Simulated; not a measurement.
C5H3AlF6O4

```yaml
atoms:
  - { symbol: O, position_ang: [-1.1996, -1.4444, 2.4664] }
  - { symbol: Al, position_ang: [0.1681, -0.6022, 1.9392] }
  - { symbol: O, position_ang: [1.4749, -0.3416, 2.9772] }
  - { symbol: O, position_ang: [-0.4177, 0.9504, 1.1420] }
  - { symbol: C, position_ang: [-0.5511, 1.1648, -0.0905] }
  - { symbol: C, position_ang: [-1.1689, 2.5313, -0.4165] }
  - { symbol: F, position_ang: [-0.3680, 3.4981, 0.0247] }
  - { symbol: F, position_ang: [-1.3418, 2.6980, -1.7259] }
  - { symbol: F, position_ang: [-2.3477, 2.6522, 0.1806] }
  - { symbol: C, position_ang: [-0.1782, 0.3118, -1.1208] }
  - { symbol: C, position_ang: [0.4367, -0.8958, -0.8178] }
  - { symbol: C, position_ang: [0.9157, -1.8138, -1.9504] }
  - { symbol: F, position_ang: [2.2402, -1.9324, -1.8965] }
  - { symbol: F, position_ang: [0.5884, -1.3356, -3.1489] }
  - { symbol: F, position_ang: [0.3768, -3.0190, -1.8186] }
  - { symbol: O, position_ang: [0.6811, -1.3414, 0.3331] }
  - { symbol: H, position_ang: [-1.2959, -1.7995, 3.3466] }
  - { symbol: H, position_ang: [2.2856, 0.1184, 2.7795] }
  - { symbol: H, position_ang: [-0.3403, 0.5963, -2.1470] }
```

Geometry: PBE0-D4/def2-TZVP.

All numbers below come from an electronic-structure code, RKS PBE0-D4/def2-TZVPP.

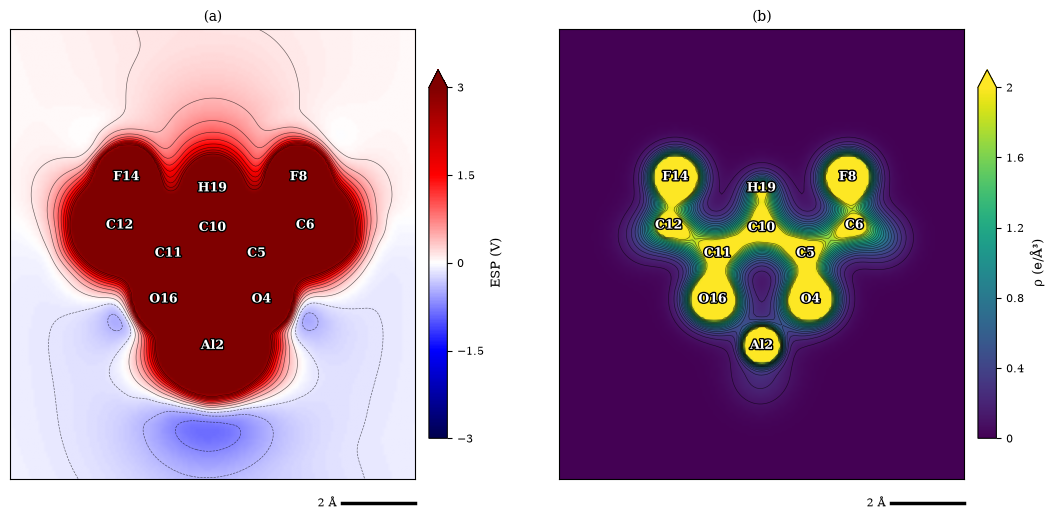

Figure 1. (a) electrostatic potential; (b) electron density on the plane of atoms C12, C11 and O16.

**What does the map show?**

The plane passes through Al, O, C, F and H nuclei.
C–O (1.26 Å): ρ at the midpoint is about 3 e/Å³.
C–F (1.33 Å): ρ is about 2.5 e/Å³ halfway.
C–C (1.39 Å): ρ at the midpoint is about 2.2 e/Å³.
C–C (1.53 Å): ρ at the midpoint is about 1.8 e/Å³.
Al–O (1.84 Å): the density is about 0.64 e/Å³ at the midpoint.
In this plane, outside the dense part of the molecule, the potential is most negative (−0.9 V) near O3, which lies off the plane.

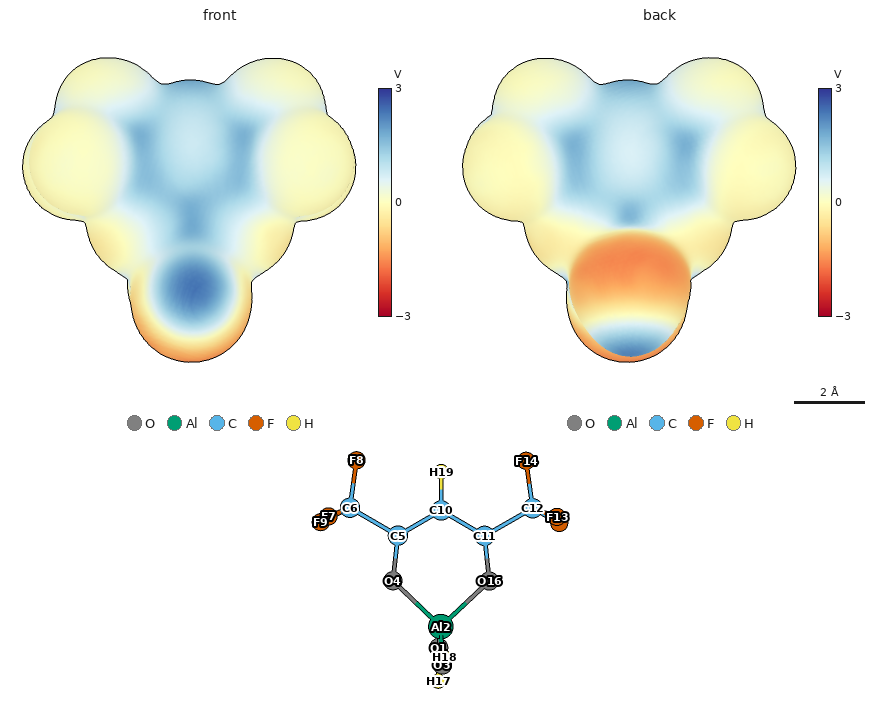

Figure 2. The electrostatic potential painted on the density surface at 0.002 e/bohr³, seen from the front and from behind; the colour scale runs from red (negative) to blue (positive). The bare structure is drawn below in the same view.

**Where is the surface potential most negative and most positive?**

The most negative region (about −1.5 V) lies over O1 and O3, the most positive (about +2.2 V) over H18.

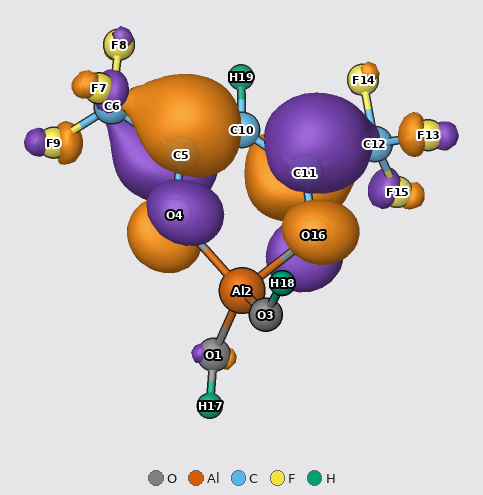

Figure 3. One frontier orbital at ±0.1 Å⁻³ᐟ² (orange and purple are the two phases), seen at a tilt.

**Which orbital is it: HOMO or LUMO?**

The LUMO, at −3.52 eV. It lies mainly on C5 (about 25 %), C11 (about 25 %), O16 (about 15 %), O4 (about 15 %) and C10 (about 10 %).

The PBE0-D4/def2-TZVPP single point behind this (19 atoms in its input) took 2.2 s (wall time) on one NVIDIA H100 GPU, with 11 threads of AMD EPYC 7R13. Command: `dft run in.yaml --threads 11 --pin off --events-out ev --progress --plain --max-ram 166912MiB --backend cuda --devices 0, --max-vram 75GiB`. The host was shared with other jobs. The program was a development build.
